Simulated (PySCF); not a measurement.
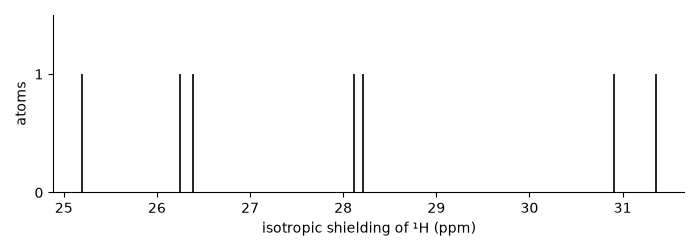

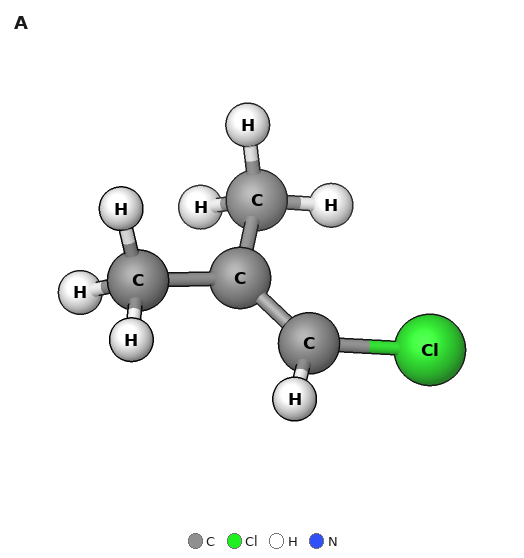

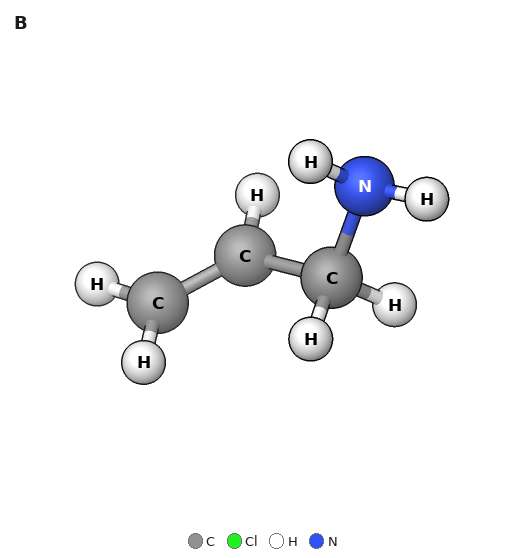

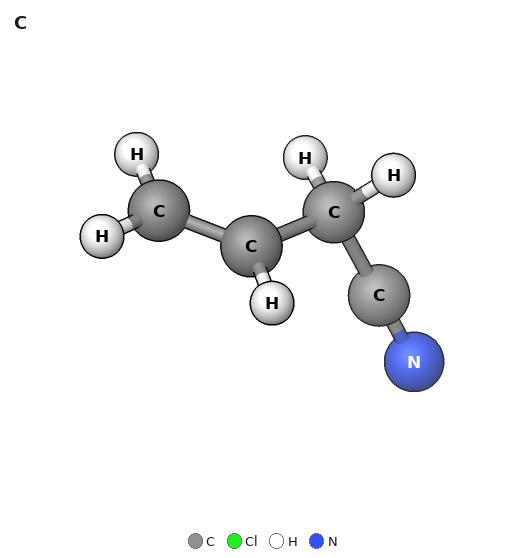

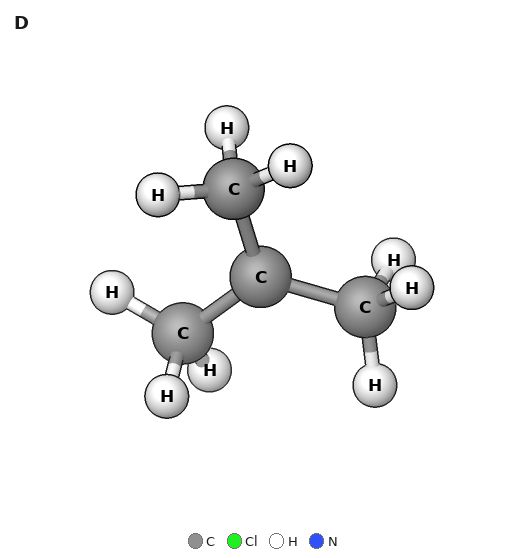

The sticks are computed shieldings of one of the molecules, for one fixed geometry (PBE0-D3(BJ)/def2-TZVP) with near-equal lines merged to their mean. Low shielding means a high chemical shift. Method: GIAO B97-2/pcSseg-2 NMR shielding, non-relativistic, gas phase (PySCF 2.14.0).

### Which molecule gives this pattern?

B, `C=CCN`. Its 7 H atoms give lines at 25.19, 26.24, 26.39, 28.12, 28.21, 30.91, 31.36 ppm.

Run times: 4 timed runs behind this (B97-2/pcSseg-2 NMR shielding; inputs of 10 to 13 atoms) took 31 to 54 s of wall time each, on one thread of Arm Neoverse N1. The hosts were shared with other jobs.
